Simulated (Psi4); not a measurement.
# [SnH3]− (SMILES [H][Sn-]([H])[H]) at CCSD/def2-TZVPPD (core potential)

What is the vertical ionisation energy of [SnH3]− at CCSD/def2-TZVPPD (core potential)? 

The results are computed with Psi4 1.11.

1 further run of the same task is left out (set aside as unsound or not needed).

**1. The system as given**

[SnH3]−: 4 atoms, total charge -1, spin state singlet. As SMILES, `[H][Sn-]([H])[H]`. The shape comes from GFN2-xTB, which is rough for such elements, and wasn't checked as a minimum.

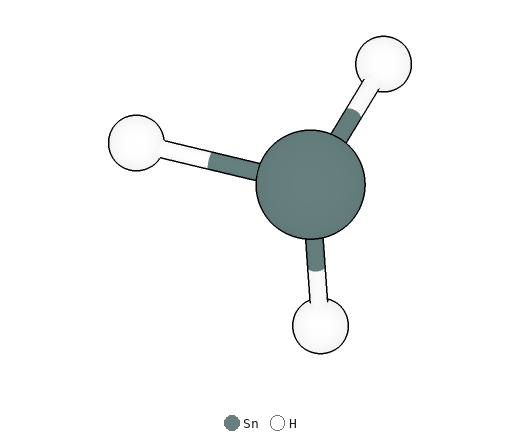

Viewed from a chosen angle; tin teal, hydrogen white.

**2. A single-point energy at CCSD/def2-TZVPPD (core potential)**

File h3sn.py:

```python
import psi4

psi4.set_memory('1600 MB')
psi4.set_num_threads(1)
psi4.set_output_file('psi4.out', False)

m = psi4.geometry("""
-1 1
Sn
H 1 1.947655
H 1 1.947872 2 93.33705
H 1 1.94855 2 93.41078 3 93.70187
symmetry c1
""")

psi4.set_options({
    'basis': 'def2-TZVPPD',
    'reference': 'rhf',
    'puream': True,
    'e_convergence': 1e-09,
    'd_convergence': 1e-08,
    'scf_type': 'pk',
    'num_frozen_docc': 4,
})

E = psi4.energy('ccsd')
print('E =', round(E, 9))
```

Started as:

```bash
python h3sn.py
```

psi4.out:

```text
[...]
    !!!  WARNING: ECP capability is in beta. Please check occupations closely.  !!!
[...]
  Running in c1 symmetry.
[...]
  Nuclear repulsion =   18.488597320638917
[...]
  Multiplicity = 1
[...]
  Nalpha       = 13
  Nbeta        = 13
[...]
    Number of basis functions: 107
[...]
   @RHF iter   1:  -214.90022164140009   -1.47662e+00   4.92177e-03 DIIS/ADIIS
[...]
   @RHF iter  11:  -215.06732791970495   -2.27374e-12   3.72757e-09 DIIS
[...]
    Orbital Energies [Eh]
    ---------------------
    Doubly Occupied:
       1A     -5.634408     2A     -3.823106     3A     -3.823100
       4A     -3.819435     5A     -1.089619     6A     -1.089619
       7A     -1.085006     8A     -1.084992     9A     -1.082297
      10A     -0.397830    11A     -0.192723    12A     -0.192588
      13A     -0.094845
[...]
  @RHF Final Energy:  -215.06732791970495
   => Energetics <=
    Nuclear Repulsion Energy =             18.4885973206389167
    One-Electron Energy =                -420.2927152367647636
    Two-Electron Energy =                 186.7367899964208959
    Total Energy =                       -215.0673279197049510
[...]
 Multipole Moments:
 ------------------------------------------------------------------------------------
     Multipole            Electronic (a.u.)      Nuclear  (a.u.)        Total (a.u.)
 ------------------------------------------------------------------------------------
 L = 1.  Multiply by 2.5417464519 to convert [e a0] to [Debye]
 Dipole X            :         -3.4836593            2.9162105           -0.5674487
 Dipole Y            :         -3.2638501            2.7328342           -0.5310159
 Dipole Z            :         -3.0833659            2.5816311           -0.5017348
 Magnitude           :                                                    0.9250480
[...]
      * MP2 total energy                      = -215.422097557723021
[...]
      * CCSD total energy                     = -215.437744496351257
```

The script printed:

```text
E = -215.437744496
```

Wall time 57 s (1 thread of Intel Xeon 6975P-C (Granite Rapids), shared host); peak memory 1.4 GiB.

**3. Doublet neutral SnH3, same level**

File h3sn.in:

```
memory 1.6 GB

molecule {
  0 2
  Sn
  H 1 1.947655
  H 1 1.947872 2 93.33705
  H 1 1.94855 2 93.41078 3 93.70187
  symmetry c1
  no_reorient
  no_com
}

set reference uhf
set puream true
set e_convergence 1e-09
set d_convergence 1e-08
set scf_type pk
set num_frozen_docc 4
set maxiter 200

energy("ccsd/def2-TZVPPD")
print_variables()
```

Started as:

```bash
psi4 -n 1 h3sn.in h3sn.out
```

h3sn.out:

```text
[...]
    !!!  WARNING: ECP capability is in beta. Please check occupations closely.  !!!
[...]
  Running in c1 symmetry.
[...]
  Nuclear repulsion =   18.488597320638917
[...]
  Multiplicity = 2
[...]
  Nalpha       = 13
  Nbeta        = 12
[...]
    Number of basis functions: 107
[...]
   @UHF iter   1:  -214.93139482430530   -1.47938e+00   3.76881e-03 ADIIS/DIIS
[...]
   @UHF iter  16:  -215.00295586211652   -3.85398e-11   8.33830e-09 DIIS
[...]
   @S^2 Observed:                7.725036342E-01
[...]
    Orbital Energies [Eh]
    ---------------------
    Alpha Occupied:
       1A     -5.884773     2A     -4.075315     3A     -4.070332
       4A     -4.070319     5A     -1.338391     6A     -1.338387
       7A     -1.337257     8A     -1.333992     9A     -1.333973
      10A     -0.639625    11A     -0.418065    12A     -0.417801
      13A     -0.368556
    Alpha Virtual:
      14A      0.052575    15A      0.059177    16A      0.059242
      17A      0.111270    18A      0.114520    19A      0.114527
      20A      0.132028    21A      0.138093    22A      0.138148
      23A      0.185071    24A      0.185140    25A      0.188226
[...]
  @UHF Final Energy:  -215.00295586211652
   => Energetics <=
    Nuclear Repulsion Energy =             18.4885973206389167
    One-Electron Energy =                -414.2470600400530429
    Two-Electron Energy =                 180.7555068572976040
    Total Energy =                       -215.0029558621165222
  UHF NO Occupations:
  HONO-2 :   11  A 1.9964698
  HONO-1 :   12  A 1.9959465
[...]
 Multipole Moments:
 ------------------------------------------------------------------------------------
     Multipole            Electronic (a.u.)      Nuclear  (a.u.)        Total (a.u.)
 ------------------------------------------------------------------------------------
 L = 1.  Multiply by 2.5417464519 to convert [e a0] to [Debye]
 Dipole X            :         -3.4500063            2.9162105           -0.5337957
 Dipole Y            :         -3.2330197            2.7328342           -0.5001855
 Dipole Z            :         -3.0545023            2.5816311           -0.4728711
 Magnitude           :                                                    0.8710514
[...]
      * MP2 total energy                      = -215.325101415586602
[...]
      * CCSD total energy                     = -215.344282731258829
[...]
```

It took 94 s on 1 thread of Intel Xeon 6975P-C (Granite Rapids), shared host; peak memory 1.4 GiB.

**4. Outcome**

Level: CCSD/def2-TZVPPD (core potential), 4 core orbitals frozen.

| quantity | value |
| --- | --- |
| singlet [SnH3]−: total energy | -215.43774 Eh |
| singlet [SnH3]−: HOMO energy (Hartree–Fock orbitals) | -2.58 eV |
| singlet [SnH3]−: LUMO energy (Hartree–Fock orbitals) | 5.54 eV |
| singlet [SnH3]−: HOMO–LUMO gap (to an unbound level, set by the basis) | 8.12 eV |
| singlet [SnH3]−: correlation energy (4 core orbitals frozen) | -370.4 mEh |
| singlet [SnH3]−: T1 diagnostic | 0.018 |
| doublet neutral SnH3: total energy | -215.34428 Eh |
| doublet neutral SnH3: HOMO energy (Hartree–Fock orbitals) (highest over α and β) | -10.03 eV |
| doublet neutral SnH3: LUMO energy (Hartree–Fock orbitals) (lowest over α and β) | -1.06 eV |
| doublet neutral SnH3: correlation energy (4 core orbitals frozen) | -341.3 mEh |
| doublet neutral SnH3: ⟨S²⟩ of the reference determinant | 0.773 |
| doublet neutral SnH3: T1 diagnostic | 0.028 |
| vertical detachment energy (to the doublet neutral) | 2.543 eV |

What this shows: Removing an electron at fixed nuclei costs 2.54 eV (59 kcal/mol).
